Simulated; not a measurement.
# Se on the Pt(100) surface

Se atoms on one face of a Pt(100) slab of four planes, one for every four atoms of the outermost plane. The atoms were relaxed with PBE. Deeper planes are drawn paler.

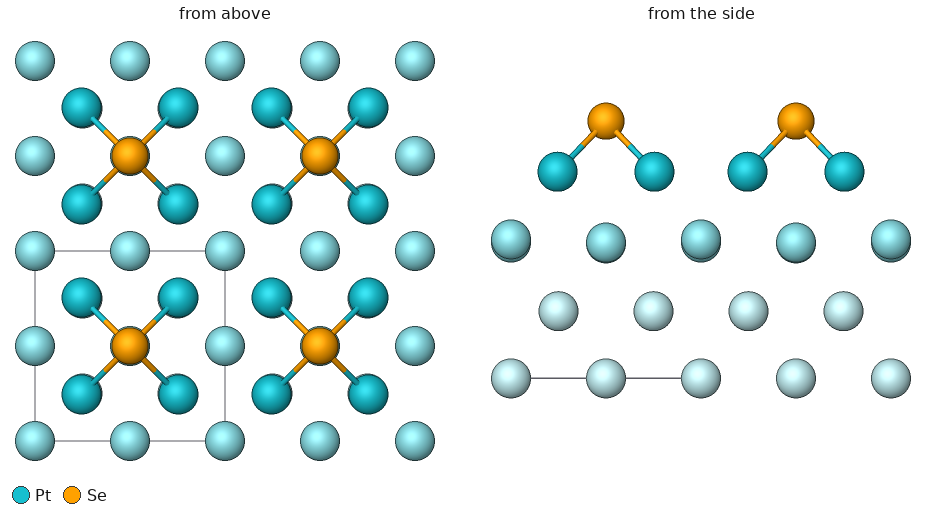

Each Se sits in a hollow between four atoms, 1.48 Å above the outermost plane of Pt, with Se–Pt distances of 2.49 Å. Whether another site would be lower in energy isn't told by this run.

Run time: 3.4 min on 4 threads of Arm Neoverse V1, shared host (relaxation of atoms and DOS, PBE, Pt16Se, 17 atoms, k-mesh 6×6×1, cutoff 420 eV).
